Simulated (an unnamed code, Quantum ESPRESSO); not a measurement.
# Band edges of 1T-SiSe2, 1 layer under strain, part 2 of 2

How do the band edges of 1T-SiSe2, 1 layer move against the vacuum when the sheet is stretched?

Quantum ESPRESSO 7.5; plane-wave DFT, PBE, GBRV ultrasoft pseudopotentials; geometry by the unnamed code with PAW datasets.

So far: The structure; Geometry from the unnamed code.

## 3. Running the series

Under ESM bc1 levels count from the vacuum, or from the mean of the two vacuum levels where the sheet has a dipole, so band edges at unlike strains can be compared.

Level of this step: plane-wave DFT, PBE, GBRV ultrasoft pseudopotentials (Quantum ESPRESSO 7.5).

The input, run.py:

```python
import json
import numpy as np
from ase import Atoms
from ase.calculators.espresso import Espresso, EspressoProfile

profile = EspressoProfile(command='mpirun -n 2 pw.x -nk 2', pseudo_dir='../pseudo')
pseudopotentials = {'Se': 'se_pbe_v1.uspp.F.UPF', 'Si': 'si_pbe_v1.uspp.F.UPF'}
system = {'ecutwfc': 40, 'ecutrho': 200, 'occupations': 'smearing', 'smearing': 'fd', 'degauss': 0.002}


def calculator(name, kpts, **extra):
    data = dict(control=dict(tprnfor=True, verbosity='high', disk_io='none'),
                system=system | extra,
                electrons=dict(conv_thr=1e-09, mixing_beta=0.4, mixing_mode='plain',
                               electron_maxstep=100))
    return Espresso(profile=profile, directory=name, pseudopotentials=pseudopotentials, kpts=kpts, input_data=data)


def centre(atoms):
    z = atoms.positions[:, 2]
    atoms.positions[:, 2] -= (z.max() + z.min()) / 2  # ESM wants the slab about z = 0
    return atoms

sheet = Atoms(
    ['Se', 'Si', 'Se'],
    scaled_positions=[
        [0.6666666667, 0.3333333333, 0.4145210553],
        [0.0000000000, 0.0000000000, 0.5000000159],
        [0.3333333333, 0.6666666667, 0.5854789288]],
    cell=[
        [3.507947117338, 0.000000000000, 0.000000000000],
        [-1.753973558669, 3.037971318747, 0.000000000000],
        [0.000000000000, 0.000000000000, 16.808049778100]],
    pbc=True)

rows = []
for strain in [-0.03, -0.015, 0.0, 0.015, 0.03]:
    atoms = sheet.copy()
    atoms.set_cell(sheet.cell.array * [[1 + strain], [1 + strain], [1]], scale_atoms=True)
    atoms = centre(atoms)
    atoms.calc = calculator(f's{strain:+.3f}', (12, 12, 1), assume_isolated='esm', esm_bc='bc1', nbnd=12)
    energy = atoms.get_potential_energy()
    levels = np.array([atoms.calc.get_eigenvalues(kpt=i) for i in range(len(atoms.calc.get_ibz_k_points()))])
    top, bottom = levels[:, 7].max(), levels[:, 8].min()
    direct = (levels[:, 8] - levels[:, 7]).min()
    rows.append([strain, energy, top, bottom, direct])
    print(f'strain {strain:+.3f}: E = {energy:.5f} eV, valence top {top:.3f}, conduction bottom {bottom:.3f}, '
          f'gap {bottom - top:.3f}, least direct gap {direct:.3f} eV')

x, energy, top, bottom, direct = np.array(rows).T
area = np.linalg.norm(np.cross(*sheet.cell[:2]))
stiffness = np.polyfit(x, energy, 2)[0] / area * 16.0218  # C11 + C12, heights clamped
print(f'valence and conduction edges move by {np.polyfit(x, top, 1)[0]:.2f} and {np.polyfit(x, bottom, 1)[0]:.2f} eV per unit biaxial strain')
print(f'C11 + C12 with clamped heights: {stiffness:.1f} N/m')
json.dump(dict(rows=rows, stiffness=stiffness), open('result.json', 'w'))
```

Launch:

```
> OMP_NUM_THREADS=1 python run.py
```

What it wrote:

```text
strain -0.030: E = -1317.96008 eV, valence top -5.365, conduction bottom -4.959, gap 0.406, least direct gap 1.143 eV
strain -0.015: E = -1318.02253 eV, valence top -5.523, conduction bottom -5.073, gap 0.450, least direct gap 1.115 eV
strain +0.000: E = -1318.04244 eV, valence top -5.667, conduction bottom -5.176, gap 0.490, least direct gap 1.088 eV
strain +0.015: E = -1318.02485 eV, valence top -5.796, conduction bottom -5.270, gap 0.526, least direct gap 1.061 eV
strain +0.030: E = -1317.97423 eV, valence top -5.912, conduction bottom -5.355, gap 0.557, least direct gap 1.034 eV
valence and conduction edges move by -9.11 and -6.60 eV per unit biaxial strain
C11 + C12 with clamped heights: 125.8 N/m
```

The input that ASE wrote for the first run, and its log:

```
&CONTROL
   verbosity        = 'high'
   tprnfor          = .true.
   disk_io          = 'none'
   pseudo_dir       = '../pseudo'
/
&SYSTEM
   nbnd             = 12
   ecutwfc          = 40
   ecutrho          = 200
   occupations      = 'smearing'
   degauss          = 0.002
   smearing         = 'fd'
   assume_isolated  = 'esm'
   esm_bc           = 'bc1'
   ntyp             = 2
   nat              = 3
   ibrav            = 0
/
&ELECTRONS
   electron_maxstep = 100
   conv_thr         = 1e-09
   mixing_mode      = 'plain'
   mixing_beta      = 0.4
/
&IONS
/
&CELL
/
&FCP
/
&RISM
/
ATOMIC_SPECIES
Se 78.971 se_pbe_v1.uspp.F.UPF
Si 28.085 si_pbe_v1.uspp.F.UPF

K_POINTS automatic
12 12 1  0 0 0

CELL_PARAMETERS angstrom
3.40270870381786 0.00000000000000 0.00000000000000
-1.70135435190893 2.94683217918459 0.00000000000000
0.00000000000000 0.00000000000000 16.80804977810000

ATOMIC_POSITIONS angstrom
Se 1.7013543521 0.9822773930 -1.4367342239  
Si 0.0000000000 0.0000000000 0.0000004009  
Se -0.0000000002 1.9645547862 1.4367342239
```

```text
Program PWSCF v.7.5 starts
[citation notice left out]

     Parallel version (MPI & OpenMP), running on       2 processor cores
     Number of MPI processes:                 2
     Threads/MPI process:                     1

     MPI processes distributed on     1 nodes
[... 1 line left out ...]

Warning: card &CELL ignored
Warning: card &FCP ignored
Warning: card &RISM ignored

     Current dimensions of program PWSCF are:
     Max number of different atomic species (ntypx) = 10
     Max number of k-points (npk) =  40000
     Max angular momentum in pseudopotentials (lmaxx) =  4
     Message from routine setup:
     using ibrav=0 with symmetry is DISCOURAGED, use correct ibrav instead

     K-points division:     npool     =       2
     Subspace diagonalization in iterative solution of the eigenvalue problem:
     a serial algorithm will be used

     G-vector sticks info
     --------------------
     sticks:   dense  smooth     PW     G-vecs:    dense   smooth      PW
     Sum         583     451    139                54437    38749    6497

     Using Slab Decomposition

     bravais-lattice index     =            0
     lattice parameter (alat)  =       6.4302  a.u.
     unit-cell volume          =    1137.3499 (a.u.)^3
     number of atoms/cell      =            3
     number of atomic types    =            2
     number of electrons       =        16.00
     number of Kohn-Sham states=           12
     kinetic-energy cutoff     =      40.0000  Ry
     charge density cutoff     =     200.0000  Ry
     scf convergence threshold =      1.0E-09
     mixing beta               =       0.4000
     number of iterations used =            8  plain     mixing
     Exchange-correlation= SLA  PW   PBE  PBE
                           (   1   4   3   4   0   0   0)

     Effective Screening Medium Method
     =================================
     Boundary Conditions: Vacuum-Slab-Vacuum
     total charge in unit cell        =   0.0000
     grid points for fit at edges     =        4

[... 10 lines left out ...]
     PseudoPot. # 1 for Se read from file:
     ../pseudo/se_pbe_v1.uspp.F.UPF
     Pseudo is Ultrasoft + core correction, Zval =  6.0
     Generated by new atomic code, or converted to UPF format
     Using radial grid of  877 points,  6 beta functions with:
                l(1) =   0
                l(2) =   0
                l(3) =   1
                l(4) =   1
                l(5) =   2
                l(6) =   2
     Q(r) pseudized with  8 coefficients,  rinner =    1.300   1.300   1.300
                                                       1.300   1.300

     PseudoPot. # 2 for Si read from file:
     ../pseudo/si_pbe_v1.uspp.F.UPF
     Pseudo is Ultrasoft + core correction, Zval =  4.0
     Generated by new atomic code, or converted to UPF format
     Using radial grid of  899 points,  6 beta functions with:
                l(1) =   0
                l(2) =   0
[... 526 lines left out ...]

     negative rho (up, down):  3.968E-04 0.000E+00

[... 1 line left out ...]

     End of self-consistent calculation

          k = 0.0000 0.0000 0.0000 (  4923 PWs)   bands (ev):

   -20.9354 -18.8376 -11.7809  -7.2715  -5.8223  -5.8223  -5.6684  -5.6684
    -2.6785  -1.5316  -0.8884  -0.8884

     occupation numbers
     1.0000   1.0000   1.0000   1.0000   1.0000   1.0000   1.0000   1.0000
     0.0000   0.0000   0.0000   0.0000

[... 108 lines left out ...]

     the Fermi energy is    -5.1456 ev

!    total energy              =     -96.86828783 Ry
     estimated scf accuracy    <          8.7E-10 Ry
     smearing contrib. (-TS)   =      -0.00000151 Ry
     internal energy E=F+TS    =     -96.86828632 Ry

     The total energy is F=E-TS. E is the sum of the following terms:
     one-electron contribution =     279.19024280 Ry
     hartree contribution      =    -138.20444655 Ry
     xc contribution           =     -63.88934984 Ry
     ewald contribution        =    -173.96473273 Ry

     convergence has been achieved in  19 iterations

     negative rho (up, down):  3.968E-04 0.000E+00

     Forces acting on atoms (cartesian axes, Ry/au):

     atom    1 type  1   force =     0.00000000    0.00000000   -0.01278180
     atom    2 type  2   force =     0.00000000    0.00000000    0.00000000
     atom    3 type  1   force =     0.00000000    0.00000000    0.01278180
     The non-local contrib.  to forces
     atom    1 type  1   force =     0.00000000    0.00000000    0.25814313
     atom    2 type  2   force =     0.00000000    0.00000000    0.00000000
     atom    3 type  1   force =     0.00000000   -0.00000000   -0.25814313
     The ionic contribution  to forces
     atom    1 type  1   force =    -0.00000000    0.00000000  -19.98031929
     atom    2 type  2   force =    -0.00000000    0.00000000    0.00000151
     atom    3 type  1   force =     0.00000000   -0.00000000   19.98031778
     The local contribution  to forces
     atom    1 type  1   force =    -0.00000000    0.00000000   19.73571072
     atom    2 type  2   force =     0.00000000    0.00000000   -0.00000335
     atom    3 type  1   force =     0.00000000   -0.00000000  -19.73571008
     The core correction contribution to forces
     atom    1 type  1   force =     0.00000000   -0.00000000   -0.02626276
     atom    2 type  2   force =    -0.00000000    0.00000000    0.00000015
     atom    3 type  1   force =    -0.00000000    0.00000000    0.02626276
     The Hubbard contrib.    to forces
     atom    1 type  1   force =     0.00000000    0.00000000    0.00000000
     atom    2 type  2   force =     0.00000000    0.00000000    0.00000000
     atom    3 type  1   force =     0.00000000    0.00000000    0.00000000
     The SCF correction term to forces
     atom    1 type  1   force =    -0.00000000    0.00000000   -0.00005404
     atom    2 type  2   force =    -0.00000000   -0.00000000   -0.00000000
     atom    3 type  1   force =     0.00000000   -0.00000000    0.00005404

     Total force =     0.018076     Total SCF correction =     0.000076
     Message from routine punch:
     Nothing written, as per user request (disk_io='none')

[... 1 line left out ...]

[... 1 line left out ...]

[... 1 line left out ...]

[... 3 lines left out ...]

[... 1 line left out ...]

[... 2 lines left out ...]

[... 1 line left out ...]

[... 1 line left out ...]

=------------------------------------------------------------------------------=
   JOB DONE.
=------------------------------------------------------------------------------=
```

This step gave:

| Property | Result |
| --- | --- |
| biaxial stiffness | 125.8 N/m |

Table of band edge from the vacuum level by biaxial strain:

| biaxial strain (%) | valence top (eV) | conduction bottom (eV) |
| --- | --- | --- |
| -3.00 | -5.36 | -4.96 |
| -1.50 | -5.52 | -5.07 |
| 0.00 | -5.67 | -5.18 |
| 1.50 | -5.80 | -5.27 |
| 3.00 | -5.91 | -5.36 |

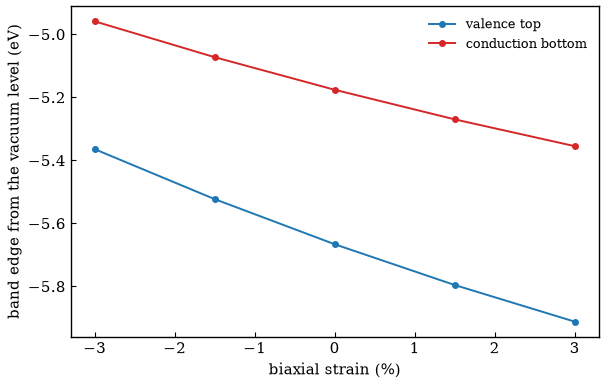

Band edge from the vacuum level, plotted against biaxial strain.

The gap by biaxial strain:

| biaxial strain (%) | on the mesh (eV) | least direct (eV) |
| --- | --- | --- |
| -3.00 | 0.406 | 1.14 |
| -1.50 | 0.451 | 1.11 |
| 0.00 | 0.490 | 1.09 |
| 1.50 | 0.526 | 1.06 |
| 3.00 | 0.557 | 1.03 |

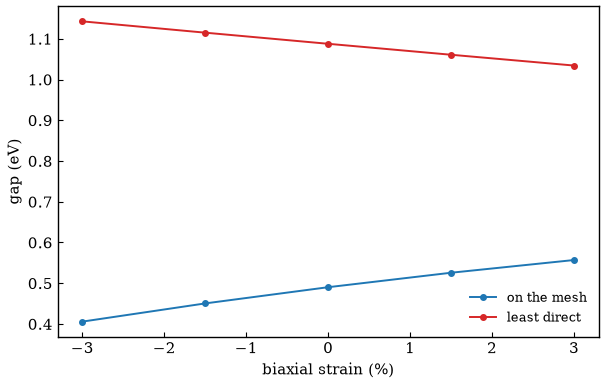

Gap against biaxial strain.

Energy over the lowest against biaxial strain:

| biaxial strain (%) | energy over the lowest (meV) |
| --- | --- |
| -3.00 | 82.4 |
| -1.50 | 19.9 |
| 0.00 | 0 |
| 1.50 | 17.6 |
| 3.00 | 68.2 |

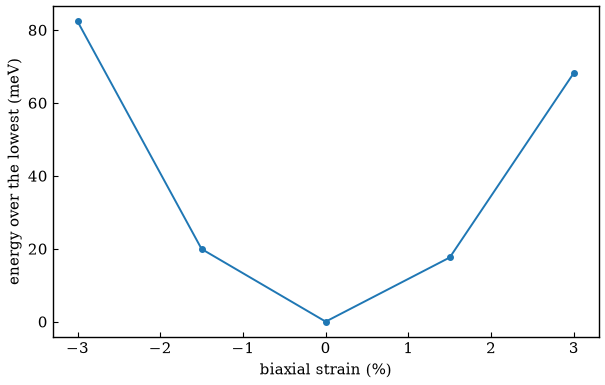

Energy over the lowest against biaxial strain.

## 4. Running the series: vdW-DF-cx, GBRV ultrasoft

Level of this step: plane-wave DFT, vdW-DF-cx, GBRV ultrasoft pseudopotentials made under PBE (Quantum ESPRESSO 7.5). input_dft overrides the functional of the files.

run.py is the input of step 3 with these lines changed:

```diff
@@ -7,3 +7,3 @@
 pseudopotentials = {'Se': 'se_pbe_v1.uspp.F.UPF', 'Si': 'si_pbe_v1.uspp.F.UPF'}
-system = {'ecutwfc': 40, 'ecutrho': 200, 'occupations': 'smearing', 'smearing': 'fd', 'degauss': 0.002}
+system = {'ecutwfc': 40, 'ecutrho': 200, 'input_dft': 'vdw-df-cx', 'occupations': 'smearing', 'smearing': 'fd', 'degauss': 0.002}
```

Launch:

```
> OMP_NUM_THREADS=1 python run.py
```

What it wrote:

```text
strain -0.030: E = -1311.46385 eV, valence top -5.502, conduction bottom -5.089, gap 0.412, least direct gap 1.148 eV
strain -0.015: E = -1311.50286 eV, valence top -5.658, conduction bottom -5.202, gap 0.455, least direct gap 1.119 eV
strain +0.000: E = -1311.50006 eV, valence top -5.799, conduction bottom -5.305, gap 0.494, least direct gap 1.090 eV
strain +0.015: E = -1311.46169 eV, valence top -5.926, conduction bottom -5.398, gap 0.528, least direct gap 1.062 eV
strain +0.030: E = -1311.38993 eV, valence top -6.039, conduction bottom -5.481, gap 0.558, least direct gap 1.034 eV
valence and conduction edges move by -8.95 and -6.53 eV per unit biaxial strain
C11 + C12 with clamped heights: 122.7 N/m
```

Read from the output:

| Quantity | Value |
| --- | --- |
| biaxial stiffness | 122.7 N/m |

Band edge from the vacuum level against biaxial strain:

| biaxial strain (%) | valence top (eV) | conduction bottom (eV) |
| --- | --- | --- |
| -3.00 | -5.50 | -5.09 |
| -1.50 | -5.66 | -5.20 |
| 0.00 | -5.80 | -5.30 |
| 1.50 | -5.93 | -5.40 |
| 3.00 | -6.04 | -5.48 |

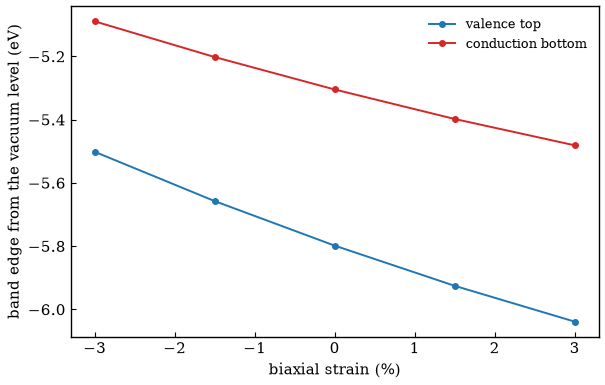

Band edge from the vacuum level, plotted against biaxial strain.

Table of gap by biaxial strain:

| biaxial strain (%) | on the mesh (eV) | least direct (eV) |
| --- | --- | --- |
| -3.00 | 0.412 | 1.15 |
| -1.50 | 0.456 | 1.12 |
| 0.00 | 0.494 | 1.09 |
| 1.50 | 0.528 | 1.06 |
| 3.00 | 0.557 | 1.03 |

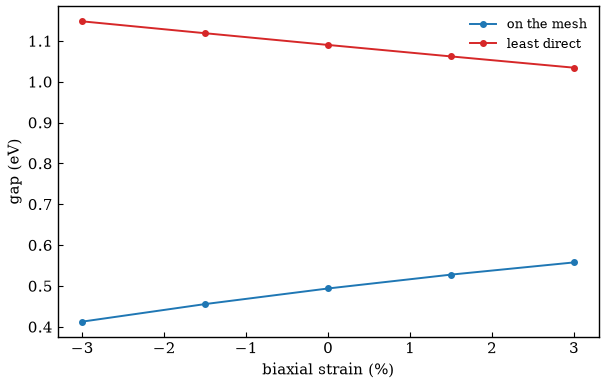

Gap, plotted against biaxial strain.

Energy over the lowest against biaxial strain:

| biaxial strain (%) | energy over the lowest (meV) |
| --- | --- |
| -3.00 | 39.0 |
| -1.50 | 0 |
| 0.00 | 2.80 |
| 1.50 | 41.2 |
| 3.00 | 113 |

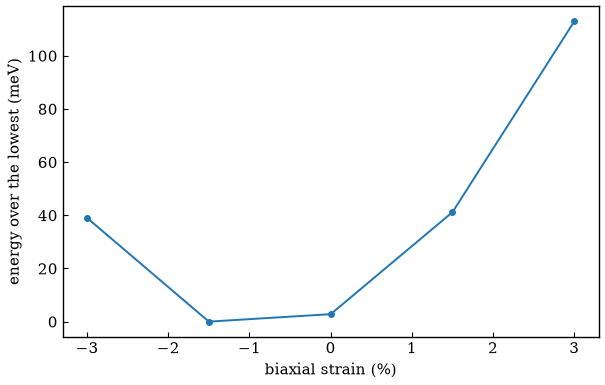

Energy over the lowest against biaxial strain.

## 5. The arithmetic

Under equal strain ε in the plane, E = A (C11 + C12) ε². From the points at ±1.5 %: d²E/dε² = (19.92 + 17.60 − 2 × 0.00) meV / 0.015² = 167 eV, and 167/(2 × 10.657 Å²) × 16.02 = 125 N/m.

## 6. Results

| Item | Value |
| --- | --- |
| C11 + C12, heights clamped, PBE, GBRV ultrasoft | 126 N/m |
| gap on the mesh at zero strain, PBE, GBRV ultrasoft | 0.49 eV |
| valence top below the vacuum at zero strain, PBE, GBRV ultrasoft | 5.67 eV |
| shift of the valence top per unit biaxial strain, PBE, GBRV ultrasoft | -9.1 eV |
| shift of the conduction bottom per unit biaxial strain, PBE, GBRV ultrasoft | -6.6 eV |
| C11 + C12, heights clamped, vdW-DF-cx, GBRV ultrasoft (made under PBE) | 123 N/m |
| gap on the mesh at zero strain, vdW-DF-cx, GBRV ultrasoft (made under PBE) | 0.49 eV |
| valence top below the vacuum at zero strain, vdW-DF-cx, GBRV ultrasoft (made under PBE) | 5.80 eV |
| shift of the valence top per unit biaxial strain, vdW-DF-cx, GBRV ultrasoft (made under PBE) | -8.9 eV |
| shift of the conduction bottom per unit biaxial strain, vdW-DF-cx, GBRV ultrasoft (made under PBE) | -6.5 eV |

The sheet's biaxial stiffness comes to 126 N/m and its gap at zero strain to 0.49 eV (PBE, GBRV ultrasoft). From −3 % to +3 % the gap on the mesh goes from 0.41 to 0.56 eV; it is indirect at every strain. Heights are clamped under strain, which makes a sheet with several atomic planes too stiff. Zero strain is the PBE cell; under vdW-DF-cx the energy is lowest near -0.8 %, so its stiffness is taken away from its own minimum. Semilocal gaps are too small. Spin-orbit coupling is left out; depending on the atoms that carry the levels of interest, it can split and shift them by tens to hundreds of meV.

[Logs are printed without paths, hosts, clocks, repeated set-up lines and the standing remarks that a program may print on its own settings, such as how far it seeks lower states.]

[Hosts, paths, dates, database ids (printed as entryN), source tags and the programs' standing remarks are cut or masked in the printed files.]

[Maps of the electrostatic potential energy from the unnamed code leave out the sawtooth potential of an applied field or a dipole correction, so their vacuum need not be flat; planar profiles and work functions include it.]
